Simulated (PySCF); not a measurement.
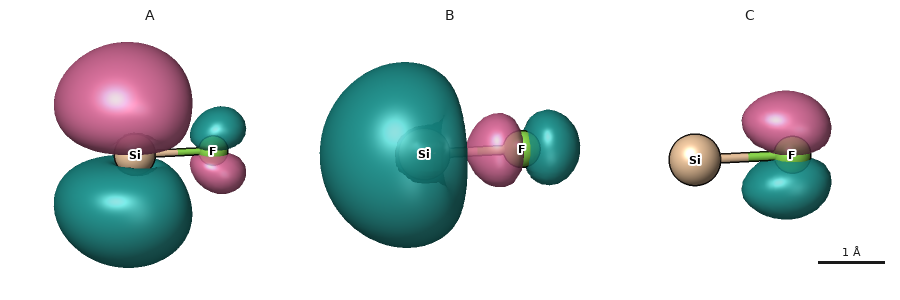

Figure. SiF (charge +1). Three frontier orbitals, each drawn at the value that holds 80 % of its norm (teal and pink are the two phases), in no order; of a degenerate pair one member is drawn.

The calculation used PBE0/def2-TZVPPD, non-relativistic Hamiltonian with scalar-relativistic core potentials where named, at a bond length of 1.540 Å (PySCF 2.14.0).

Name the orbitals and rank them from lowest to highest energy.

Orbital C: π, occupied, −20.81 eV; mainly on F (90 %).
Orbital B: σ, occupied, −17.85 eV; mainly on Si (85 %).
Orbital A: π, empty, −9.92 eV; mainly on Si (95 %).
